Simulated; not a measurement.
# Band structure of ScI₃ monolayer in an electric field

ScI₃ monolayer, a = 7.146 Å in the plane. Computed with PBE (a plane-wave cutoff of 420 eV and 6 × 6 × 1 k-points). The field stands at right angles to the layer. Each panel has its zero at its own valence-band top.

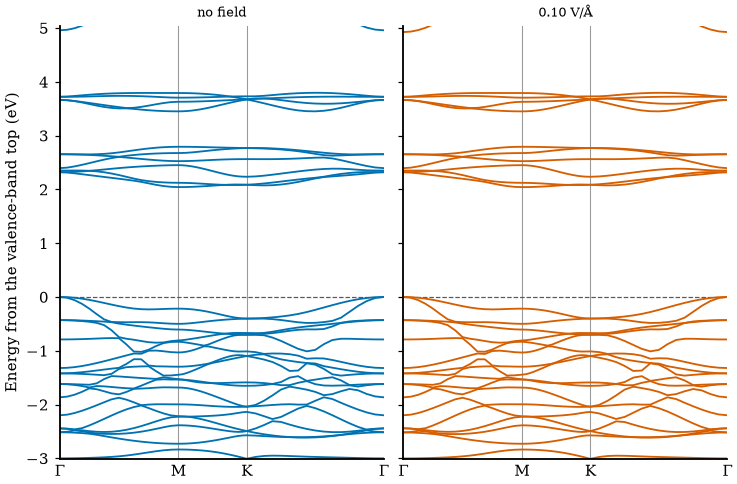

| field | gap on the path (eV) | smallest vertical gap (eV) | valence top | conduction bottom |
| --- | --- | --- | --- | --- |
| no field | 2.04 | 2.26 | Γ | M |
| 0.10 V/Å | 2.04 | 2.26 | Γ | M |

The gap on this path changes by less than 0.01 eV. Gaps from PBE tend to fall short of measured ones, often by a third or more. Spin–orbit coupling is left out.

Wall times of the underlying runs (PBE-D3(BJ), ScI3, 8 atoms, k-mesh 6×6×1, cutoff 420 eV), all on 8 threads of Arm Neoverse V2, shared host:

| run | wall time |
| --- | --- |
| SCF, bands and DOS | 29 s |
| SCF and bands | 24 s |
